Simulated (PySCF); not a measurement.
# C2H7N: geometry relaxation

The run: geometry relaxation of C2H7N, SMILES CNC. Method and program: PBE0-D3(BJ)/def2-SVPD geometry optimisation, gas phase (PySCF 2.14.0).

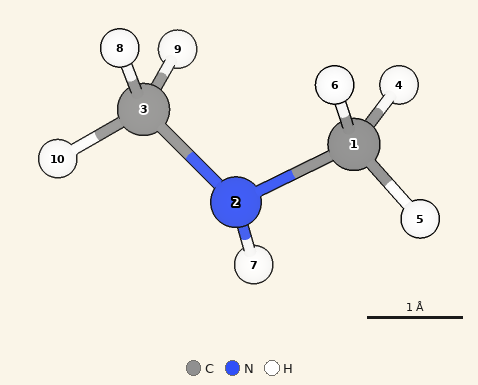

Figure 1. The structure as given in the input (ball-and-stick view, seen at a tilt; atoms are numbered from 1 in the order of the input). Bond lengths as drawn: C–H 1.09 to 1.10 Å, C–N 1.45 Å and H–N 1.02 Å.

### The input
```
{"job": {"xc": "PBE0", "basis": "def2-SVPD", "d3": "d3bj", "grid": 2, "kind": "geom"}, "charge": 0, "multiplicity": 1}
C      1.207016     0.086802     0.042286
N     -0.007721    -0.694467     0.145478
C     -1.202008     0.121321     0.078802
H      1.262166     0.696167    -0.873770
H      2.064580    -0.583016     0.070287
H      1.261727     0.757479     0.900512
H     -0.030287    -1.387276    -0.597772
H     -1.203655     0.804779     0.928442
H     -1.274561     0.720514    -0.842635
H     -2.077257    -0.522304     0.148370
```

The first line tells a small driver script what to run in PySCF; the rest is the geometry in Å.

Run on 1 CPU thread, shared host.

Launched with:
```bash
OMP_NUM_THREADS=1 python <driver script> task.json out
```

### Log
```
step   0  E = -134.91256866  max force = 0.008230
step   1  E = -134.91323112  max force = 0.001345
step   2  E = -134.91324608  max force = 0.000364
optimisation converged
```

### Trajectory as extended XYZ (Å, eV, eV/Å), 3 frames, from step=0 to step=2
```
10
Properties=species:S:1:pos:R:3:forces:R:3 step=0 energy=-3671.15798
C     1.2070    0.0868    0.0423   -0.4232  -0.3378  -0.0060
N    -0.0077   -0.6945    0.1455   -0.0055   0.1177  -0.2232
C    -1.2020    0.1213    0.0788    0.4060  -0.3487  -0.0219
H     1.2622    0.6962   -0.8738    0.0474   0.1851  -0.1954
H     2.0646   -0.5830    0.0703    0.3349  -0.1150   0.0234
H     1.2617    0.7575    0.9005    0.1206   0.2232   0.2335
H    -0.0303   -1.3873   -0.5978    0.0092  -0.0377   0.1046
H    -1.2037    0.8048    0.9284   -0.1056   0.2259   0.2433
H    -1.2746    0.7205   -0.8426   -0.0487   0.1879  -0.1974
H    -2.0773   -0.5223    0.1484   -0.3351  -0.1006   0.0391
10
Properties=species:S:1:pos:R:3:forces:R:3 step=1 energy=-3671.17601
C     1.2142    0.0963    0.0211    0.0541   0.0608   0.0286
N    -0.0010   -0.6687    0.1471   -0.0011  -0.0312  -0.0691
C    -1.1962    0.1328    0.0638   -0.0500   0.0645   0.0285
H     1.2689    0.7108   -0.9042   -0.0069  -0.0241   0.0261
H     2.0884   -0.5692    0.0439   -0.0246   0.0036  -0.0013
H     1.3023    0.7860    0.8761    0.0120  -0.0153  -0.0280
H    -0.0244   -1.4134   -0.5407   -0.0009  -0.0210   0.0171
H    -1.2290    0.8297    0.9168   -0.0145  -0.0166  -0.0259
H    -1.2680    0.7438   -0.8627    0.0068  -0.0227   0.0268
H    -2.0892   -0.5048    0.1251    0.0251   0.0021  -0.0027
10
Properties=species:S:1:pos:R:3:forces:R:3 step=2 energy=-3671.17642
C     1.2164    0.0974    0.0215    0.0028   0.0037   0.0005
N    -0.0011   -0.6666    0.1446    0.0009   0.0168  -0.0187
C    -1.1982    0.1342    0.0643   -0.0025   0.0039   0.0014
H     1.2729    0.7099   -0.9037   -0.0004  -0.0022   0.0019
H     2.0871   -0.5715    0.0444   -0.0011  -0.0026  -0.0017
H     1.3079    0.7870    0.8751   -0.0042  -0.0065  -0.0004
H    -0.0245   -1.4139   -0.5405   -0.0006  -0.0012   0.0170
H    -1.2349    0.8300    0.9169    0.0031  -0.0074   0.0004
H    -1.2717    0.7442   -0.8614    0.0012  -0.0017   0.0024
H    -2.0878   -0.5072    0.1248    0.0009  -0.0027  -0.0026
```

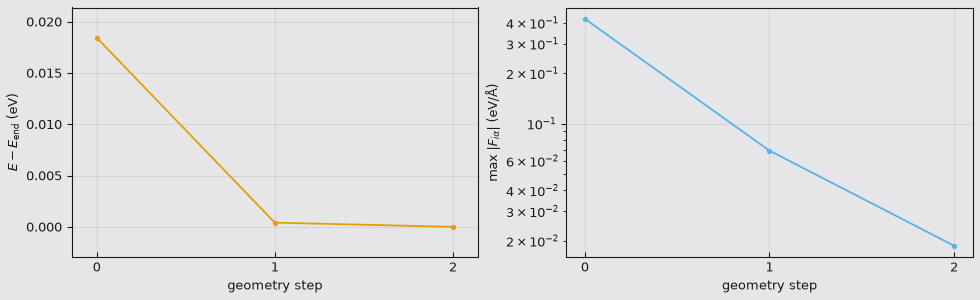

Figure 2. Progress of the relaxation, step by step (steps are counted from 0).

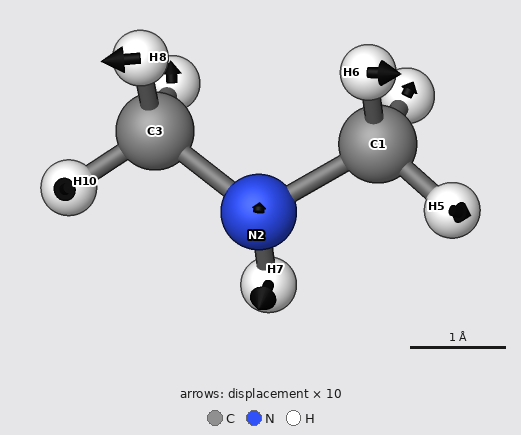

Figure 3. The starting structure with the displacements as black arrows, magnified 10 times (ball-and-stick view, seen at a tilt). The two geometries are laid on each other by the best rigid fit. The energy falls by 0.018 eV in 2 geometry steps. Largest force component: 0.42 eV/Å at the start, 0.019 eV/Å at the end. The atom that moves furthest after the best rigid fit is H7 (0.053 Å). By element the largest moves are H 0.053 Å, N 0.011 Å, C 0.007 Å. Distances before and after: C1–H5 1.089 → 1.098 Å, C1–H4 1.102 → 1.111 Å, C1–N2 1.448 → 1.443 Å. (Atoms are counted from 1 in the order of the input.)

### Key numbers

```csv
quantity,value
outcome,converged
total energy,−134.913246 hartree
dipole moment,0.92 D
point group,Cs
wall time,19 s
peak memory,0.54 GiB
```

Hardware: one thread of Arm Neoverse N1. The machine was shared with other jobs.
